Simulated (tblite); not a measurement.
## Run report: C$_{7}$H$_{11}$BSi, frequency calculation

- system: C$_{7}$H$_{11}$BSi, SMILES C#C[SiH2]B(C=C)CC=C
- method: GFN2-xTB harmonic vibrations, gas phase (tblite 0.8.0)

It belongs to a series of runs on one base structure; here: H on B replaced by allyl.

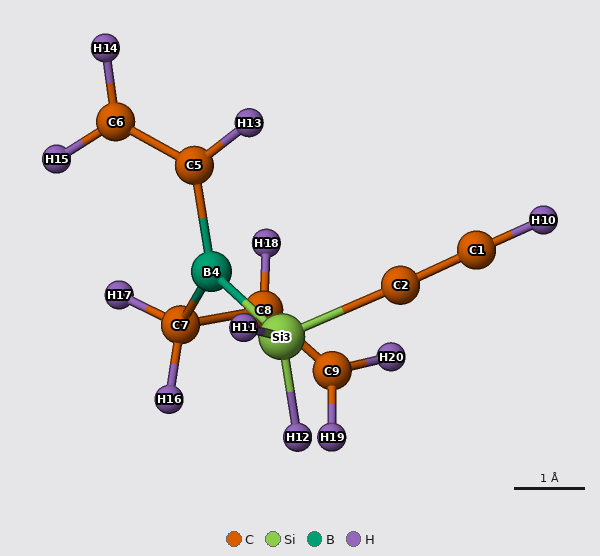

**Figure 1.** The input geometry (ball-and-stick view, seen at a tilt; atoms are numbered from 1 in the order of the input). Bond lengths as drawn: B–C 1.55 to 1.59 Å, B–Si 1.97 Å, C–C 1.20 to 1.50 Å, C–H 1.05 to 1.09 Å, C–Si 1.86 Å and H–Si 1.48 Å.

Input file:
```
{"job": {"kind": "ir", "xc": "GFN2-xTB", "basis": "xTB"}, "charge": 0, "multiplicity": 1}
C     -2.635777    -2.129671     1.278200
C     -2.282695    -1.426253     0.369125
Si    -1.686610    -0.313221    -0.995641
B     -0.134862     0.704660    -0.338474
C     -0.285694     1.641775     0.883540
C      0.282313     2.840230     1.013538
C      1.305286     0.471401    -0.958245
C      1.827722    -0.640550    -0.090700
C      1.777363    -1.922326    -0.410231
H     -2.958589    -2.751546     2.064202
H     -2.867031     0.493137    -1.369758
H     -1.440868    -1.218474    -2.136409
H     -0.959575     1.333188     1.679766
H      0.099525     3.486606     1.858350
H      0.932477     3.243902     0.252353
H      1.298260     0.145573    -1.999371
H      1.971058     1.331034    -0.865351
H      2.228947    -0.332961     0.866341
H      1.370693    -2.257024    -1.350420
H      2.152907    -2.688803     0.246150
```

The first line tells a small driver script what to run in tblite; the rest is the geometry in Å.

Run as:
```bash
OMP_NUM_THREADS=1 python <driver script> task.json out
```

The program's output:
```
mode    cm-1     km/mol
  1      -7.6      0.04
  2      37.7      0.14
  3      47.3      0.35
  4      60.7      0.81
  5      79.1      4.35
  6     147.4      2.51
  7     180.3      1.16
  8     194.6      2.22
  9     206.4      1.28
 10     256.6     17.63
 11     270.6      0.32
 12     416.1     36.37
 13     424.0     11.82
 14     451.3     25.78
 15     533.9     33.00
 16     569.6      5.29
 17     577.6      7.63
 18     637.7     11.33
 19     653.6     30.16
 20     670.2     21.92
 21     682.2     36.80
 22     715.0    306.12
 23     817.4    266.13
 24     844.0      2.70
 25     881.0     22.91
 26     918.9     11.56
 27     937.9      7.09
 28     987.8      5.16
 29     992.5     40.53
 30    1019.6     14.26
 31    1032.1      8.01
 32    1066.8     32.80
 33    1131.1     45.10
 34    1164.5     35.48
 35    1207.4      9.50
 36    1291.3      7.05
 37    1293.4      0.81
 38    1410.3      2.67
 39    1420.1      2.01
 40    1482.9      2.00
 41    1636.7     20.48
 42    1694.9     14.51
 43    2134.6    502.05
 44    2154.8    278.29
 45    2203.4     15.00
 46    2972.7     31.39
 47    2983.9     32.98
 48    2995.1     38.60
 49    3053.4     38.40
 50    3076.5     35.36
 51    3093.4     53.77
 52    3099.8     17.12
 53    3124.9     53.11
 54    3344.0      4.60
```

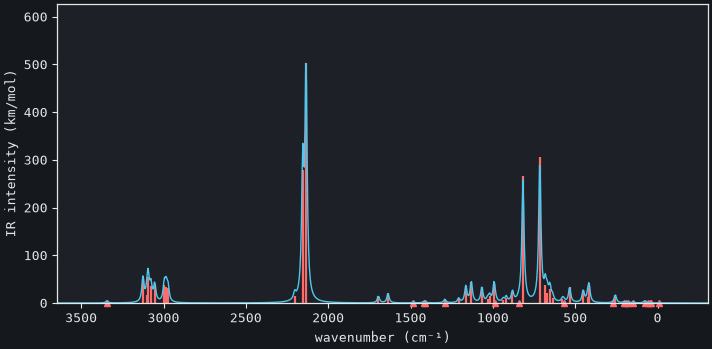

**Figure 2.** Harmonic infrared spectrum, unscaled: sticks (degenerate modes added up, dark ones marked on the axis) with a Lorentzian envelope of 16 cm⁻¹ full width, scaled to the tallest stick. 54 modes from 8i to 3344 cm⁻¹, none imaginary beyond the noise of the force constants (under 8i cm⁻¹). The strongest line is at 2135 cm⁻¹ (502 km/mol).

Summary:

| quantity | value |
| --- | --- |
| outcome | converged |
| total energy | −636.1313 eV |
| zero-point energy | 93.3210 kcal/mol |
| hardware | 1 CPU thread, shared host |
| wall time | 0.58 s |
| peak memory | 0.18 GiB |

Hardware used: one thread of AMD EPYC 9B45. The machine was shared with other jobs.
